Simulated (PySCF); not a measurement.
# Geometry relaxation, with input and output: C3H9FSi

C3H9FSi, SMILES C[Si](C)(C)F, computed with PBE0-D3(BJ)/def2-SVP geometry optimisation, gas phase (PySCF 2.14.0).

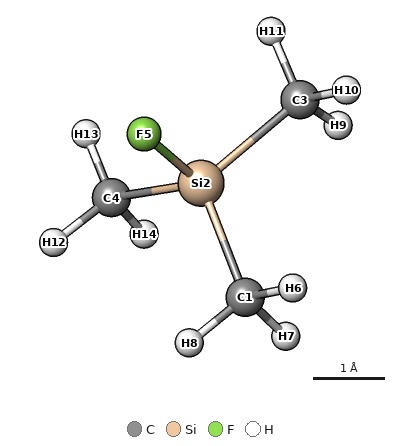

The starting structure (ball-and-stick view, seen at a tilt; atoms are numbered from 1 in the order of the input). Bond lengths as drawn: C–H 1.03 to 1.11 Å, C–Si 1.87 to 1.92 Å and F–Si 1.63 Å.

## Input file
```
{"job": {"xc": "PBE0", "basis": "def2-SVP", "d3": "d3bj", "grid": 2, "kind": "geom", "shake": 0.01}, "charge": 0, "multiplicity": 1}
C     -1.655722    -0.324195     0.658261
Si     0.125008    -0.378372     0.078355
C      0.282087    -0.153325    -1.804812
C      1.289416     0.795757     1.062836
F      0.644711    -1.891203     0.401971
H     -2.285593    -1.029275     0.129753
H     -2.105185     0.675405     0.473037
H     -1.743398    -0.498536     1.712541
H      0.020525     0.855706    -2.088511
H     -0.332431    -0.853598    -2.324996
H      1.316386    -0.324876    -2.110032
H      1.210401     0.577846     2.136451
H      2.265472     0.697433     0.753160
H      0.961845     1.836625     0.936395
```

The first line tells a small driver script what to run in PySCF; the rest is the geometry in Å.

Command:
```bash
OMP_NUM_THREADS=1 python <driver script> task.json out
```

## What the program printed
```
step   0  E = -508.55019430  max force = 0.070532
step   1  E = -508.55615249  max force = 0.006924
step   2  E = -508.55745405  max force = 0.004472
step   3  E = -508.55800356  max force = 0.002120
step   4  E = -508.55804156  max force = 0.000795
step   5  E = -508.55806304  max force = 0.000439
step   6  E = -508.55807974  max force = 0.001068
step   7  E = -508.55811642  max force = 0.001750
step   8  E = -508.55814713  max force = 0.001499
step   9  E = -508.55816307  max force = 0.000574
step  10  E = -508.55816676  max force = 0.000075
optimisation converged
```

## Trajectory as extended XYZ (Å, eV, eV/Å), 11 frames, from step=0 to step=10
```
14
Properties=species:S:1:pos:R:3:forces:R:3 step=0 energy=-13838.35565
C    -1.6557   -0.3242    0.6583    0.2412   1.2164  -0.7895
Si    0.1250   -0.3784    0.0784    0.4088   0.5255  -0.1117
C     0.2821   -0.1533   -1.8048    0.6732   0.1861   1.5724
C     1.2894    0.7958    1.0628   -3.6269  -0.2090   0.3669
F     0.6447   -1.8912    0.4020    0.1416  -0.3137   0.0412
H    -2.2856   -1.0293    0.1298   -0.2255  -0.5386  -0.2932
H    -2.1052    0.6754    0.4730    0.1972  -0.1815   0.0124
H    -1.7434   -0.4985    1.7125   -0.0120  -0.2898   1.0203
H     0.0205    0.8557   -2.0885   -0.2652   0.6547  -0.2662
H    -0.3324   -0.8536   -2.3250   -0.7859  -0.7408  -0.5982
H     1.3164   -0.3249   -2.1100    0.3207  -0.0492  -0.0596
H     1.2104    0.5778    2.1364    0.0725  -0.1219   0.0701
H     2.2655    0.6974    0.7532    2.8098  -0.2715  -0.8643
H     0.9618    1.8366    0.9364    0.0507   0.1333  -0.1005
14
Properties=species:S:1:pos:R:3:forces:R:3 step=1 energy=-13838.51778
C    -1.7373   -0.3577   -0.1895   -0.0435  -0.2713   0.3561
Si    0.1075   -0.4292    0.0926    0.0518   0.2224  -0.0773
C     1.0440    0.0914   -1.4396   -0.2669  -0.1346  -0.1393
C     0.6047    0.6072    1.5653    0.0500  -0.0241  -0.2111
F     0.5290   -1.9838    0.4116   -0.0956   0.0849  -0.0047
H    -2.1248   -1.0683   -0.9351    0.1218  -0.0329  -0.0097
H    -2.0725    0.6470   -0.4746    0.0417   0.1720  -0.0362
H    -2.2064   -0.5958    0.7820   -0.1310  -0.0005  -0.1229
H     0.8500    1.1469   -1.6925   -0.0206  -0.0286   0.0393
H     0.6473   -0.5246   -2.2655    0.1452   0.0829  -0.0832
H     2.1319   -0.0551   -1.3939    0.0278  -0.0519   0.1097
H     0.2705    0.2277    2.5392   -0.0532  -0.1194   0.0211
H     1.7009    0.6378    1.5557    0.1997   0.0701   0.2001
H     0.2459    1.6423    1.4610   -0.0271   0.0310  -0.0419
14
Properties=species:S:1:pos:R:3:forces:R:3 step=2 energy=-13838.55320
C    -1.7421   -0.3602   -0.1753   -0.0620  -0.0203   0.2299
Si    0.1048   -0.4152    0.0891    0.0307   0.0901  -0.0265
C     1.0336    0.0853   -1.4523   -0.1686  -0.0936  -0.1190
C     0.6194    0.6123    1.5618    0.1377   0.0240  -0.1195
F     0.5127   -1.9700    0.4125   -0.0210  -0.0192   0.0141
H    -2.0997   -1.0768   -0.9294    0.0754  -0.0035  -0.0438
H    -2.0711    0.6487   -0.4709    0.0199  -0.0003  -0.0235
H    -2.2404   -0.6018    0.7790   -0.0481   0.0007  -0.0641
H     0.8475    1.1421   -1.7017    0.0169   0.0114   0.0209
H     0.6645   -0.5212   -2.2965    0.0686   0.0355  -0.0202
H     2.1201   -0.0679   -1.3775    0.0103   0.0005   0.0789
H     0.2633    0.2128    2.5224   -0.0585  -0.0453  -0.0233
H     1.7198    0.6493    1.5943    0.0151   0.0208   0.0886
H     0.2582    1.6483    1.4613   -0.0164  -0.0008   0.0075
14
Properties=species:S:1:pos:R:3:forces:R:3 step=3 energy=-13838.56815
C    -1.7467   -0.3584   -0.1562   -0.0140   0.0591   0.0561
Si    0.1031   -0.4047    0.0868   -0.0133  -0.0244   0.0070
C     1.0196    0.0770   -1.4658   -0.0415  -0.0182  -0.0524
C     0.6373    0.6190    1.5529    0.1090   0.0394  -0.0097
F     0.4986   -1.9613    0.4182    0.0217  -0.0265   0.0077
H    -2.0652   -1.0765   -0.9268    0.0056   0.0075  -0.0319
H    -2.0725    0.6481   -0.4658   -0.0117  -0.0241  -0.0193
H    -2.2756   -0.6075    0.7772    0.0116  -0.0132  -0.0029
H     0.8462    1.1370   -1.7111    0.0232   0.0088   0.0109
H     0.6828   -0.5224   -2.3264    0.0040  -0.0103   0.0142
H     2.1036   -0.0773   -1.3517    0.0081   0.0223   0.0155
H     0.2460    0.2014    2.4933   -0.0356   0.0118  -0.0070
H     1.7368    0.6554    1.6332   -0.0577  -0.0214  -0.0062
H     0.2763    1.6561    1.4591   -0.0093  -0.0108   0.0179
14
Properties=species:S:1:pos:R:3:forces:R:3 step=4 energy=-13838.56918
C    -1.7477   -0.3561   -0.1534   -0.0006   0.0316   0.0118
Si    0.1028   -0.4042    0.0870   -0.0098  -0.0137   0.0059
C     1.0175    0.0742   -1.4679   -0.0104  -0.0049  -0.0178
C     0.6405    0.6211    1.5513    0.0409   0.0148   0.0012
F     0.4984   -1.9610    0.4207    0.0106  -0.0041   0.0020
H    -2.0599   -1.0722   -0.9292   -0.0027   0.0056  -0.0123
H    -2.0759    0.6488   -0.4650   -0.0044  -0.0131  -0.0039
H    -2.2789   -0.6104    0.7769    0.0077  -0.0115   0.0012
H     0.8467    1.1347   -1.7135    0.0079   0.0023   0.0036
H     0.6862   -0.5274   -2.3286    0.0002  -0.0094   0.0094
H     2.1015   -0.0765   -1.3468    0.0031   0.0114   0.0025
H     0.2379    0.2050    2.4879   -0.0173   0.0120  -0.0027
H     1.7384    0.6507    1.6395   -0.0241  -0.0178  -0.0051
H     0.2829    1.6591    1.4578   -0.0012  -0.0032   0.0041
14
Properties=species:S:1:pos:R:3:forces:R:3 step=5 energy=-13838.56977
C    -1.7483   -0.3532   -0.1525    0.0055  -0.0071  -0.0163
Si    0.1022   -0.4037    0.0877   -0.0006   0.0017  -0.0003
C     1.0171    0.0710   -1.4688    0.0110   0.0054   0.0109
C     0.6421    0.6232    1.5501   -0.0226  -0.0049   0.0056
F     0.4980   -1.9604    0.4240   -0.0011   0.0084  -0.0015
H    -2.0571   -1.0655   -0.9336   -0.0042   0.0030   0.0035
H    -2.0793    0.6509   -0.4623    0.0008   0.0050   0.0096
H    -2.2795   -0.6150    0.7756    0.0001  -0.0053   0.0010
H     0.8466    1.1310   -1.7168   -0.0071  -0.0038  -0.0050
H     0.6901   -0.5356   -2.3273    0.0001  -0.0045   0.0008
H     2.1014   -0.0746   -1.3426   -0.0012  -0.0010  -0.0040
H     0.2262    0.2138    2.4841   -0.0010   0.0069   0.0009
H     1.7385    0.6405    1.6456    0.0103  -0.0083   0.0033
H     0.2927    1.6635    1.4534    0.0102   0.0045  -0.0085
14
Properties=species:S:1:pos:R:3:forces:R:3 step=6 energy=-13838.57022
C    -1.7488   -0.3505   -0.1529    0.0062  -0.0290  -0.0274
Si    0.1015   -0.4031    0.0883    0.0063   0.0114  -0.0035
C     1.0179    0.0675   -1.4687    0.0192   0.0112   0.0255
C     0.6424    0.6252    1.5496   -0.0549  -0.0147   0.0047
F     0.4961   -1.9594    0.4277   -0.0069   0.0108  -0.0028
H    -2.0561   -1.0577   -0.9396   -0.0029   0.0018   0.0101
H    -2.0818    0.6543   -0.4573    0.0033   0.0144   0.0166
H    -2.2795   -0.6208    0.7730   -0.0046   0.0005   0.0005
H     0.8455    1.1260   -1.7215   -0.0144  -0.0071  -0.0099
H     0.6951   -0.5452   -2.3243    0.0004  -0.0011  -0.0048
H     2.1026   -0.0728   -1.3388   -0.0031  -0.0078  -0.0058
H     0.2123    0.2259    2.4816    0.0075   0.0027   0.0026
H     1.7375    0.6276    1.6535    0.0265  -0.0012   0.0088
H     0.3058    1.6690    1.4460    0.0174   0.0082  -0.0145
14
Properties=species:S:1:pos:R:3:forces:R:3 step=7 energy=-13838.57122
C    -1.7500   -0.3441   -0.1555    0.0043  -0.0563  -0.0367
Si    0.0994   -0.4013    0.0901    0.0163   0.0216  -0.0068
C     1.0217    0.0578   -1.4671    0.0252   0.0182   0.0405
C     0.6415    0.6302    1.5487   -0.0900  -0.0233   0.0007
F     0.4889   -1.9572    0.4374   -0.0131   0.0102  -0.0044
H    -2.0548   -1.0361   -0.9569    0.0004   0.0009   0.0158
H    -2.0862    0.6648   -0.4409    0.0061   0.0248   0.0236
H    -2.2801   -0.6366    0.7640   -0.0106   0.0108  -0.0002
H     0.8408    1.1110   -1.7356   -0.0215  -0.0108  -0.0150
H     0.7101   -0.5716   -2.3146    0.0013   0.0039  -0.0124
H     2.1070   -0.0684   -1.3286   -0.0046  -0.0160  -0.0062
H     0.1742    0.2617    2.4755    0.0178  -0.0044   0.0051
H     1.7328    0.5919    1.6773    0.0425   0.0094   0.0159
H     0.3451    1.6836    1.4229    0.0260   0.0110  -0.0199
14
Properties=species:S:1:pos:R:3:forces:R:3 step=8 energy=-13838.57206
C    -1.7510   -0.3382   -0.1595    0.0004  -0.0530  -0.0284
Si    0.0973   -0.3999    0.0919    0.0162   0.0190  -0.0055
C     1.0268    0.0476   -1.4642    0.0182   0.0159   0.0337
C     0.6390    0.6351    1.5481   -0.0771  -0.0189  -0.0026
F     0.4795   -1.9557    0.4471   -0.0112   0.0050  -0.0042
H    -2.0547   -1.0125   -0.9761    0.0021   0.0012   0.0123
H    -2.0881    0.6768   -0.4212    0.0063   0.0219   0.0193
H    -2.2818   -0.6523    0.7526   -0.0102   0.0140  -0.0004
H     0.8347    1.0939   -1.7512   -0.0175  -0.0093  -0.0123
H     0.7273   -0.5989   -2.3033    0.0019   0.0049  -0.0123
H     2.1126   -0.0644   -1.3178   -0.0034  -0.0144  -0.0036
H     0.1351    0.3021    2.4690    0.0168  -0.0065   0.0053
H     1.7247    0.5552    1.7048    0.0352   0.0122   0.0145
H     0.3893    1.6971    1.3964    0.0222   0.0080  -0.0160
14
Properties=species:S:1:pos:R:3:forces:R:3 step=9 energy=-13838.57249
C    -1.7516   -0.3353   -0.1630   -0.0018  -0.0240  -0.0083
Si    0.0961   -0.4000    0.0930    0.0068   0.0061  -0.0009
C     1.0308    0.0413   -1.4613    0.0051   0.0060   0.0122
C     0.6360    0.6373    1.5479   -0.0295  -0.0090  -0.0019
F     0.4726   -1.9561    0.4524   -0.0039   0.0005  -0.0024
H    -2.0560   -0.9976   -0.9886    0.0013   0.0019   0.0036
H    -2.0861    0.6851   -0.4079    0.0040   0.0097   0.0066
H    -2.2842   -0.6600    0.7445   -0.0046   0.0084  -0.0006
H     0.8302    1.0826   -1.7606   -0.0062  -0.0036  -0.0044
H     0.7389   -0.6147   -2.2960    0.0017   0.0022  -0.0052
H     2.1166   -0.0627   -1.3108   -0.0009  -0.0054  -0.0004
H     0.1125    0.3275    2.4658    0.0071  -0.0028   0.0025
H     1.7179    0.5349    1.7225    0.0127   0.0073   0.0058
H     0.4169    1.7036    1.3787    0.0082   0.0028  -0.0065
14
Properties=species:S:1:pos:R:3:forces:R:3 step=10 energy=-13838.57259
C    -1.7515   -0.3353   -0.1640   -0.0011  -0.0038   0.0016
Si    0.0960   -0.4011    0.0932    0.0004  -0.0018   0.0011
C     1.0318    0.0406   -1.4602   -0.0008   0.0003   0.0002
C     0.6347    0.6368    1.5481   -0.0017  -0.0027  -0.0002
F     0.4712   -1.9574    0.4523   -0.0002  -0.0001  -0.0009
H    -2.0572   -0.9955   -0.9906    0.0000   0.0016  -0.0007
H    -2.0829    0.6870   -0.4063    0.0020   0.0018  -0.0004
H    -2.2857   -0.6587    0.7429   -0.0010   0.0027  -0.0006
H     0.8295    1.0810   -1.7608   -0.0001  -0.0004  -0.0001
H     0.7411   -0.6157   -2.2952    0.0012   0.0000  -0.0004
H     2.1176   -0.0631   -1.3094    0.0004   0.0000   0.0008
H     0.1109    0.3295    2.4666    0.0007   0.0002   0.0005
H     1.7167    0.5344    1.7244    0.0005   0.0022   0.0004
H     0.4187    1.7033    1.3756   -0.0001   0.0001  -0.0012
```

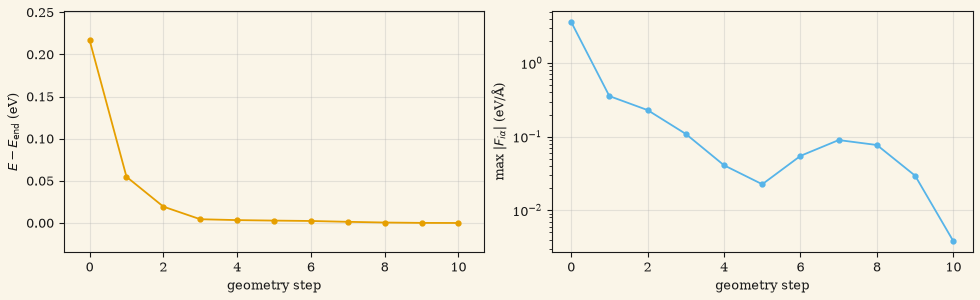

Progress of the relaxation, step by step (steps are counted from 0).

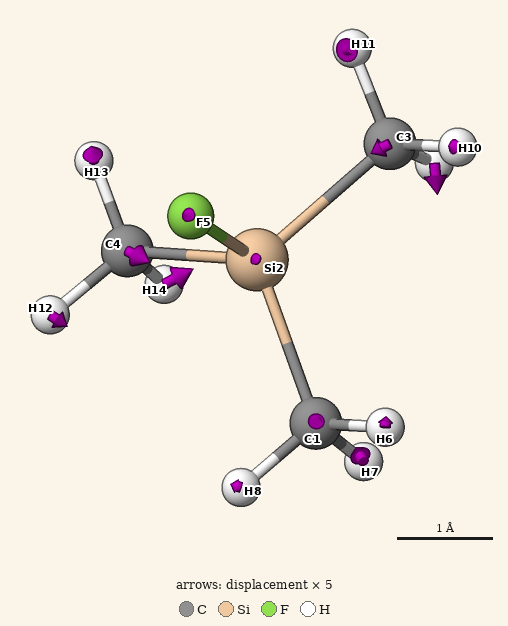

The starting structure with the displacements as pink arrows, magnified 5 times (ball-and-stick view, seen at a tilt). The two geometries are laid on each other by the best rigid fit. H14 moves most after the best rigid fit: 0.074 Å. Largest moves by element: H 0.074 Å, C 0.064 Å, F 0.026 Å, Si 0.017 Å. Among the contacts that change: C4–H13 1.029 → 1.101 Å, Si2–C4 1.924 → 1.867 Å, Si2–C3 1.903 → 1.867 Å, C1–H8 1.072 → 1.101 Å. Among the angles that change: H6–C1–H7 105.6° → 107.9°, H12–C4–H13 110.1° → 107.9°. After 10 geometry steps the energy has fallen by 0.217 eV. Largest force component: 3.6 eV/Å at the start, 0.0038 eV/Å at the end. (Atoms are counted from 1 in the order of the input.)

## Key numbers

| quantity | value |
| --- | --- |
| outcome | converged |
| total energy | −508.558167 hartree |
| dipole moment | 1.93 D |
| point group | C3v |
| hardware | 1 CPU thread, shared host |
| wall time | 53 s |
| peak memory | 0.67 GiB |

Hardware used: one thread of Intel Xeon 6975P-C. The machine was shared with other jobs.
